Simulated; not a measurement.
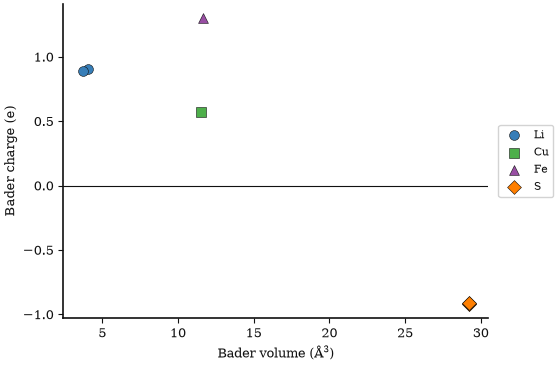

Bader charges of the atoms (positive: electrons lost), against the volumes of their basins. System: Li₂FeCuS₄, space group C2 (No. 5), 8 atoms in the cell. Level of theory: DFT with r2SCAN, PAW plane waves, Ueff = 5.48 eV on Cu d; Ueff = 3.74 eV on Fe d, spin-polarised, 4×4×4 k mesh, 500 eV cutoff, cold smearing of 0.25 eV.

The Bader charges are Fe +1.30 e, Li +0.90 e, Cu +0.57 e and S −0.92 e. Summed over the cell, Li gives up most (1.8 e) and S takes most (3.7 e). S has the largest basins, 29.2 Å³ on average, and Li the smallest, 3.9 Å³.

The structure was built from a prototype or by substitution, so it need not be a known phase.

Run time: the run behind this (8 atoms in its input) took 3.7 min (wall time) on one thread (processor not recorded). The program was a development build.
